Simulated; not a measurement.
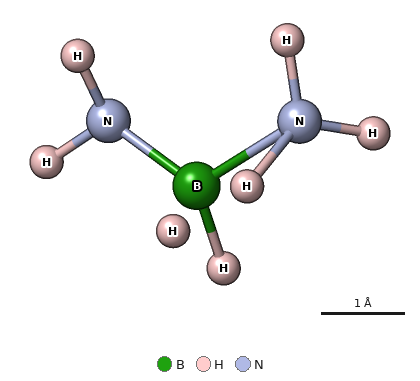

Figure 1. The structure as given in the input (ball-and-stick view, seen at a tilt).

Molecular dynamics, with input and output: BN₂H₇ (part 1 of 3)

System: BN₂H₇.
Method: RKS B3LYP/def2-SVP.

It belongs to a series of runs on one base structure; here: dynamics from the highest image of the converged band.

## The input
```yaml
crystal:
  periodic: [false, false, false]
  atoms:
    - { symbol: B, position_ang: [-0.185772, 0.347377, 0.082559] }
    - { symbol: H, position_ang: [-0.441454, -0.190857, 1.426287] }
    - { symbol: H, position_ang: [0.904825, -0.129624, -0.145339] }
    - { symbol: "N", position_ang: [-1.242172, 0.098131, -0.875968] }
    - { symbol: H, position_ang: [-1.249316, -0.808951, -1.331217] }
    - { symbol: H, position_ang: [-2.192887, 0.391811, -0.672331] }
    - { symbol: "N", position_ang: [-0.076953, 1.816658, 0.680309] }
    - { symbol: H, position_ang: [-0.90709, 2.398216, 0.578533] }
    - { symbol: H, position_ang: [0.765558, 2.347804, 0.469726] }
    - { symbol: H, position_ang: [-0.23424, 0.837537, 1.524841] }
basis:
  gaussian: { orbitals: def2-SVP }
hamiltonian:
  xc: b3lyp
md:
  timestep: 0.5
  n_steps: 200
  ensemble: nve
  temperature: 100.0
  initial_velocities: maxwell_boltzmann
  seed: 11152
```

Run on 1 thread of Arm Neoverse V2, 24 GiB of memory available, shared host.

Launched with:
```bash
dft run input.yaml --threads 1 --pin off --max-ram 2048MiB --backend cpu --events-out ev --progress --plain --runs-dir out
```

## Output
```
Engine: dft, aarch64-unknown-linux-gnu
Functional definition: B3LYP
  parameter a0 = 0.2
  parameter ax = 0.72
  parameter ac = 0.81
  exchange = (1 - a0 - ax)*slater_x + ax*b88_x + a0*exact_x
  correlation = (1 - ac)*vwn_rpa_c + ac*lyp_c
872 factors; integrals over basis functions are off by at most 4.6e-4 eV
mean field evaluation 1: about -3757.8404 eV, gradient 6.8e1 eV
mean field evaluation 2: about -3745.2471 eV, gradient 9.8e1 eV
mean field evaluation 4: about -3767.2389 eV, gradient 3.3e0 eV
mean field evaluation 8: about -3767.2638 eV, gradient 3.8e-2 eV
mean field -3767.26378350 eV, -138.4443905007 hartree, gradient 3.7e-5 eV, S^2 0.000000; 0 other end points of the search recorded, 0 dependent functions left out
the calculation of the forces begins
reference -3767.26402263 eV, -138.4443992883 hartree; 13, 13 occupied and 64, 64 virtual orbitals, 872 factors
md step     0: t =     0.00 fs  T =   100.0 K  F+E_penalty+E_count = -3767.26378350 eV  E_kin = 0.103408 eV  conserved = -3767.16037551 eV  (23 SCF iters)
these checks for a lower state are left out or cut short: starts, cluster_reference, orbital_swaps, neighbouring_geometries, increment
872 factors; integrals over basis functions are off by at most 4.7e-4 eV
mean field evaluation 16: about -3767.2620 eV, gradient 1.3e-3 eV
mean field -3767.26067236 eV, -138.4442761681 hartree, gradient 3.1e-5 eV, S^2 0.000000; 0 other end points of the search recorded, 0 dependent functions left out
the calculation of the forces begins
reference -3767.26091147 eV, -138.4442849554 hartree; 13, 13 occupied and 64, 64 virtual orbitals, 872 factors
md step     1: t =     0.50 fs  T =    97.1 K  F+E_penalty+E_count = -3767.26067236 eV  E_kin = 0.100370 eV  conserved = -3767.16030196 eV  (24 SCF iters)
[... from here on the SCF iterations and repeated set-up lines of each step are left out, up to the last step ...]
md step     2: t =     1.00 fs  T =    89.3 K  F+E_penalty+E_count = -3767.25244716 eV  E_kin = 0.092313 eV  conserved = -3767.16013435 eV  (24 SCF iters)
md step     3: t =     1.50 fs  T =    79.1 K  F+E_penalty+E_count = -3767.24169550 eV  E_kin = 0.081757 eV  conserved = -3767.15993855 eV  (23 SCF iters)
md step     4: t =     2.00 fs  T =    69.3 K  F+E_penalty+E_count = -3767.23146797 eV  E_kin = 0.071685 eV  conserved = -3767.15978309 eV  (25 SCF iters)
md step     5: t =     2.50 fs  T =    62.4 K  F+E_penalty+E_count = -3767.22420174 eV  E_kin = 0.064487 eV  conserved = -3767.15971523 eV  (25 SCF iters)
md step     6: t =     3.00 fs  T =    59.2 K  F+E_penalty+E_count = -3767.22097258 eV  E_kin = 0.061226 eV  conserved = -3767.15974692 eV  (24 SCF iters)
md step     7: t =     3.50 fs  T =    59.4 K  F+E_penalty+E_count = -3767.22130362 eV  E_kin = 0.061451 eV  conserved = -3767.15985273 eV  (24 SCF iters)
md step     8: t =     4.00 fs  T =    61.5 K  F+E_penalty+E_count = -3767.22356671 eV  E_kin = 0.063588 eV  conserved = -3767.15997902 eV  (24 SCF iters)
md step     9: t =     4.50 fs  T =    63.6 K  F+E_penalty+E_count = -3767.22582822 eV  E_kin = 0.065766 eV  conserved = -3767.16006225 eV  (24 SCF iters)
md step    10: t =     5.00 fs  T =    64.6 K  F+E_penalty+E_count = -3767.22684356 eV  E_kin = 0.066791 eV  conserved = -3767.16005277 eV  (24 SCF iters)
md step    11: t =     5.50 fs  T =    64.7 K  F+E_penalty+E_count = -3767.22682077 eV  E_kin = 0.066883 eV  conserved = -3767.15993807 eV  (24 SCF iters)
md step    12: t =     6.00 fs  T =    65.6 K  F+E_penalty+E_count = -3767.22759482 eV  E_kin = 0.067840 eV  conserved = -3767.15975456 eV  (24 SCF iters)
md step    13: t =     6.50 fs  T =    70.1 K  F+E_penalty+E_count = -3767.23204871 eV  E_kin = 0.072473 eV  conserved = -3767.15957541 eV  (25 SCF iters)
md step    14: t =     7.00 fs  T =    80.8 K  F+E_penalty+E_count = -3767.24298136 eV  E_kin = 0.083507 eV  conserved = -3767.15947438 eV  (23 SCF iters)
md step    15: t =     7.50 fs  T =    99.1 K  F+E_penalty+E_count = -3767.26198431 eV  E_kin = 0.102501 eV  conserved = -3767.15948290 eV  (24 SCF iters)
md step    16: t =     8.00 fs  T =   125.1 K  F+E_penalty+E_count = -3767.28896981 eV  E_kin = 0.129399 eV  conserved = -3767.15957062 eV  (24 SCF iters)
md step    17: t =     8.50 fs  T =   157.6 K  F+E_penalty+E_count = -3767.32264038 eV  E_kin = 0.162976 eV  conserved = -3767.15966486 eV  (24 SCF iters)
md step    18: t =     9.00 fs  T =   195.3 K  F+E_penalty+E_count = -3767.36161025 eV  E_kin = 0.201914 eV  conserved = -3767.15969607 eV  (24 SCF iters)
md step    19: t =     9.50 fs  T =   237.8 K  F+E_penalty+E_count = -3767.40549482 eV  E_kin = 0.245854 eV  conserved = -3767.15964070 eV  (24 SCF iters)
md step    20: t =    10.00 fs  T =   286.0 K  F+E_penalty+E_count = -3767.45531836 eV  E_kin = 0.295780 eV  conserved = -3767.15953824 eV  (24 SCF iters)
md step    21: t =    10.50 fs  T =   341.8 K  F+E_penalty+E_count = -3767.51296820 eV  E_kin = 0.353491 eV  conserved = -3767.15947768 eV  (24 SCF iters)
md step    22: t =    11.00 fs  T =   406.5 K  F+E_penalty+E_count = -3767.57989064 eV  E_kin = 0.420331 eV  conserved = -3767.15955960 eV  (24 SCF iters)
md step    23: t =    11.50 fs  T =   479.4 K  F+E_penalty+E_count = -3767.65560608 eV  E_kin = 0.495765 eV  conserved = -3767.15984117 eV  (24 SCF iters)
md step    24: t =    12.00 fs  T =   557.6 K  F+E_penalty+E_count = -3767.73685963 eV  E_kin = 0.576578 eV  conserved = -3767.16028153 eV  (24 SCF iters)
md step    25: t =    12.50 fs  T =   635.8 K  F+E_penalty+E_count = -3767.81818865 eV  E_kin = 0.657464 eV  conserved = -3767.16072465 eV  (24 SCF iters)
md step    26: t =    13.00 fs  T =   709.0 K  F+E_penalty+E_count = -3767.89409327 eV  E_kin = 0.733118 eV  conserved = -3767.16097490 eV  (24 SCF iters)
md step    27: t =    13.50 fs  T =   774.3 K  F+E_penalty+E_count = -3767.96168442 eV  E_kin = 0.800720 eV  conserved = -3767.16096477 eV  (24 SCF iters)
md step    28: t =    14.00 fs  T =   832.3 K  F+E_penalty+E_count = -3768.02151035 eV  E_kin = 0.860640 eV  conserved = -3767.16087019 eV  (24 SCF iters)
md step    29: t =    14.50 fs  T =   884.0 K  F+E_penalty+E_count = -3768.07514858 eV  E_kin = 0.914177 eV  conserved = -3767.16097156 eV  (24 SCF iters)
md step    30: t =    15.00 fs  T =   928.6 K  F+E_penalty+E_count = -3768.12156783 eV  E_kin = 0.960234 eV  conserved = -3767.16133427 eV  (23 SCF iters)
md step    31: t =    15.50 fs  T =   961.9 K  F+E_penalty+E_count = -3768.15643177 eV  E_kin = 0.994722 eV  conserved = -3767.16170982 eV  (22 SCF iters)
md step    32: t =    16.00 fs  T =   980.3 K  F+E_penalty+E_count = -3768.17549033 eV  E_kin = 1.013675 eV  conserved = -3767.16181538 eV  (23 SCF iters)
md step    33: t =    16.50 fs  T =   983.2 K  F+E_penalty+E_count = -3768.17836394 eV  E_kin = 1.016752 eV  conserved = -3767.16161240 eV  (24 SCF iters)
md step    34: t =    17.00 fs  T =   974.5 K  F+E_penalty+E_count = -3768.16901946 eV  E_kin = 1.007744 eV  conserved = -3767.16127577 eV  (22 SCF iters)
md step    35: t =    17.50 fs  T =   959.6 K  F+E_penalty+E_count = -3768.15327860 eV  E_kin = 0.992288 eV  conserved = -3767.16099019 eV  (22 SCF iters)
md step    36: t =    18.00 fs  T =   943.2 K  F+E_penalty+E_count = -3768.13613293 eV  E_kin = 0.975312 eV  conserved = -3767.16082113 eV  (23 SCF iters)
md step    37: t =    18.50 fs  T =   928.4 K  F+E_penalty+E_count = -3768.12072882 eV  E_kin = 0.960000 eV  conserved = -3767.16072867 eV  (23 SCF iters)
md step    38: t =    19.00 fs  T =   917.0 K  F+E_penalty+E_count = -3768.10889406 eV  E_kin = 0.948244 eV  conserved = -3767.16064984 eV  (23 SCF iters)
md step    39: t =    19.50 fs  T =   910.4 K  F+E_penalty+E_count = -3768.10202063 eV  E_kin = 0.941452 eV  conserved = -3767.16056868 eV  (22 SCF iters)
md step    40: t =    20.00 fs  T =   909.8 K  F+E_penalty+E_count = -3768.10128961 eV  E_kin = 0.940760 eV  conserved = -3767.16052998 eV  (25 SCF iters)
md step    41: t =    20.50 fs  T =   915.2 K  F+E_penalty+E_count = -3768.10701017 eV  E_kin = 0.946400 eV  conserved = -3767.16061056 eV  (23 SCF iters)
md step    42: t =    21.00 fs  T =   925.1 K  F+E_penalty+E_count = -3768.11750357 eV  E_kin = 0.956633 eV  conserved = -3767.16087030 eV  (23 SCF iters)
md step    43: t =    21.50 fs  T =   935.1 K  F+E_penalty+E_count = -3768.12829355 eV  E_kin = 0.966996 eV  conserved = -3767.16129749 eV  (23 SCF iters)
md step    44: t =    22.00 fs  T =   938.7 K  F+E_penalty+E_count = -3768.13243359 eV  E_kin = 0.970668 eV  conserved = -3767.16176515 eV  (23 SCF iters)
md step    45: t =    22.50 fs  T =   928.9 K  F+E_penalty+E_count = -3768.12261544 eV  E_kin = 0.960593 eV  conserved = -3767.16202249 eV  (23 SCF iters)
md step    46: t =    23.00 fs  T =   902.5 K  F+E_penalty+E_count = -3768.09506330 eV  E_kin = 0.933281 eV  conserved = -3767.16178223 eV  (23 SCF iters)
md step    47: t =    23.50 fs  T =   863.4 K  F+E_penalty+E_count = -3768.05373057 eV  E_kin = 0.892784 eV  conserved = -3767.16094666 eV  (23 SCF iters)
md step    48: t =    24.00 fs  T =   823.5 K  F+E_penalty+E_count = -3768.01140999 eV  E_kin = 0.851562 eV  conserved = -3767.15984781 eV  (23 SCF iters)
md step    49: t =    24.50 fs  T =   798.1 K  F+E_penalty+E_count = -3767.98450246 eV  E_kin = 0.825335 eV  conserved = -3767.15916775 eV  (23 SCF iters)
md step    50: t =    25.00 fs  T =   796.4 K  F+E_penalty+E_count = -3767.98297296 eV  E_kin = 0.823575 eV  conserved = -3767.15939835 eV  (22 SCF iters)
md step    51: t =    25.50 fs  T =   815.1 K  F+E_penalty+E_count = -3768.00322227 eV  E_kin = 0.842851 eV  conserved = -3767.16037175 eV  (21 SCF iters)
md step    52: t =    26.00 fs  T =   840.3 K  F+E_penalty+E_count = -3768.03040223 eV  E_kin = 0.868947 eV  conserved = -3767.16145484 eV  (23 SCF iters)
md step    53: t =    26.50 fs  T =   856.3 K  F+E_penalty+E_count = -3768.04760302 eV  E_kin = 0.885477 eV  conserved = -3767.16212633 eV  (23 SCF iters)
md step    54: t =    27.00 fs  T =   852.5 K  F+E_penalty+E_count = -3768.04385956 eV  E_kin = 0.881604 eV  conserved = -3767.16225561 eV  (27 SCF iters)
md step    55: t =    27.50 fs  T =   826.5 K  F+E_penalty+E_count = -3768.01662534 eV  E_kin = 0.854651 eV  conserved = -3767.16197398 eV  (27 SCF iters)
md step    56: t =    28.00 fs  T =   782.0 K  F+E_penalty+E_count = -3767.97012889 eV  E_kin = 0.808669 eV  conserved = -3767.16145995 eV  (27 SCF iters)
md step    57: t =    28.50 fs  T =   727.0 K  F+E_penalty+E_count = -3767.91266551 eV  E_kin = 0.751823 eV  conserved = -3767.16084231 eV  (27 SCF iters)
md step    58: t =    29.00 fs  T =   671.3 K  F+E_penalty+E_count = -3767.85441121 eV  E_kin = 0.694199 eV  conserved = -3767.16021263 eV  (27 SCF iters)
md step    59: t =    29.50 fs  T =   624.8 K  F+E_penalty+E_count = -3767.80573405 eV  E_kin = 0.646060 eV  conserved = -3767.15967416 eV  (27 SCF iters)
md step    60: t =    30.00 fs  T =   595.7 K  F+E_penalty+E_count = -3767.77538780 eV  E_kin = 0.616021 eV  conserved = -3767.15936677 eV  (27 SCF iters)
md step    61: t =    30.50 fs  T =   588.8 K  F+E_penalty+E_count = -3767.76828450 eV  E_kin = 0.608848 eV  conserved = -3767.15943622 eV  (24 SCF iters)
md step    62: t =    31.00 fs  T =   602.9 K  F+E_penalty+E_count = -3767.78335229 eV  E_kin = 0.623407 eV  conserved = -3767.15994544 eV  (26 SCF iters)
md step    63: t =    31.50 fs  T =   630.5 K  F+E_penalty+E_count = -3767.81279352 eV  E_kin = 0.652021 eV  conserved = -3767.16077227 eV  (27 SCF iters)
md step    64: t =    32.00 fs  T =   660.1 K  F+E_penalty+E_count = -3767.84417773 eV  E_kin = 0.682600 eV  conserved = -3767.16157823 eV  (27 SCF iters)
md step    65: t =    32.50 fs  T =   680.5 K  F+E_penalty+E_count = -3767.86565898 eV  E_kin = 0.703722 eV  conserved = -3767.16193697 eV  (27 SCF iters)
md step    66: t =    33.00 fs  T =   687.2 K  F+E_penalty+E_count = -3767.87222394 eV  E_kin = 0.710592 eV  conserved = -3767.16163162 eV  (26 SCF iters)
md step    67: t =    33.50 fs  T =   684.3 K  F+E_penalty+E_count = -3767.86857756 eV  E_kin = 0.707653 eV  conserved = -3767.16092410 eV  (26 SCF iters)
md step    68: t =    34.00 fs  T =   681.4 K  F+E_penalty+E_count = -3767.86504419 eV  E_kin = 0.704616 eV  conserved = -3767.16042804 eV  (27 SCF iters)
md step    69: t =    34.50 fs  T =   684.8 K  F+E_penalty+E_count = -3767.86866340 eV  E_kin = 0.708128 eV  conserved = -3767.16053518 eV  (27 SCF iters)
md step    70: t =    35.00 fs  T =   692.9 K  F+E_penalty+E_count = -3767.87757702 eV  E_kin = 0.716543 eV  conserved = -3767.16103372 eV  (27 SCF iters)
md step    71: t =    35.50 fs  T =   698.7 K  F+E_penalty+E_count = -3767.88395200 eV  E_kin = 0.722536 eV  conserved = -3767.16141592 eV  (27 SCF iters)
md step    72: t =    36.00 fs  T =   696.2 K  F+E_penalty+E_count = -3767.88131076 eV  E_kin = 0.719901 eV  conserved = -3767.16140947 eV  (27 SCF iters)
md step    73: t =    36.50 fs  T =   684.4 K  F+E_penalty+E_count = -3767.86884496 eV  E_kin = 0.707755 eV  conserved = -3767.16109025 eV  (27 SCF iters)
md step    74: t =    37.00 fs  T =   667.3 K  F+E_penalty+E_count = -3767.85071253 eV  E_kin = 0.690059 eV  conserved = -3767.16065339 eV  (27 SCF iters)
md step    75: t =    37.50 fs  T =   650.9 K  F+E_penalty+E_count = -3767.83328492 eV  E_kin = 0.673058 eV  conserved = -3767.16022735 eV  (27 SCF iters)
md step    76: t =    38.00 fs  T =   641.4 K  F+E_penalty+E_count = -3767.82307793 eV  E_kin = 0.663210 eV  conserved = -3767.15986744 eV  (27 SCF iters)
md step    77: t =    38.50 fs  T =   644.1 K  F+E_penalty+E_count = -3767.82570110 eV  E_kin = 0.666082 eV  conserved = -3767.15961924 eV  (27 SCF iters)
md step    78: t =    39.00 fs  T =   662.9 K  F+E_penalty+E_count = -3767.84501842 eV  E_kin = 0.685467 eV  conserved = -3767.15955167 eV  (27 SCF iters)
md step    79: t =    39.50 fs  T =   698.5 K  F+E_penalty+E_count = -3767.88206301 eV  E_kin = 0.722327 eV  conserved = -3767.15973615 eV  (24 SCF iters)
md step    80: t =    40.00 fs  T =   748.3 K  F+E_penalty+E_count = -3767.93399822 eV  E_kin = 0.773800 eV  conserved = -3767.16019849 eV  (27 SCF iters)
md step    81: t =    40.50 fs  T =   805.5 K  F+E_penalty+E_count = -3767.99384533 eV  E_kin = 0.832977 eV  conserved = -3767.16086802 eV  (27 SCF iters)
md step    82: t =    41.00 fs  T =   860.8 K  F+E_penalty+E_count = -3768.05172212 eV  E_kin = 0.890173 eV  conserved = -3767.16154913 eV  (27 SCF iters)
md step    83: t =    41.50 fs  T =   905.2 K  F+E_penalty+E_count = -3768.09795018 eV  E_kin = 0.935999 eV  conserved = -3767.16195155 eV  (27 SCF iters)
md step    84: t =    42.00 fs  T =   933.8 K  F+E_penalty+E_count = -3768.12742340 eV  E_kin = 0.965596 eV  conserved = -3767.16182764 eV  (27 SCF iters)
md step    85: t =    42.50 fs  T =   949.5 K  F+E_penalty+E_count = -3768.14308657 eV  E_kin = 0.981900 eV  conserved = -3767.16118638 eV  (27 SCF iters)
md step    86: t =    43.00 fs  T =   962.2 K  F+E_penalty+E_count = -3768.15544118 eV  E_kin = 0.995043 eV  conserved = -3767.16039783 eV  (27 SCF iters)
md step    87: t =    43.50 fs  T =   983.4 K  F+E_penalty+E_count = -3768.17684595 eV  E_kin = 1.016876 eV  conserved = -3767.15997010 eV  (27 SCF iters)
md step    88: t =    44.00 fs  T =  1019.1 K  F+E_penalty+E_count = -3768.21400047 eV  E_kin = 1.053860 eV  conserved = -3767.16014087 eV  (27 SCF iters)
md step    89: t =    44.50 fs  T =  1067.3 K  F+E_penalty+E_count = -3768.26437446 eV  E_kin = 1.103629 eV  conserved = -3767.16074542 eV  (27 SCF iters)
md step    90: t =    45.00 fs  T =  1118.9 K  F+E_penalty+E_count = -3768.31848698 eV  E_kin = 1.157016 eV  conserved = -3767.16147057 eV  (24 SCF iters)
```

Timing: the B3LYP/def2-SVP dynamics run behind this (10 atoms in its input) needed 6.2 min on one thread of Arm Neoverse V2. The machine was shared, and the program was a development build.
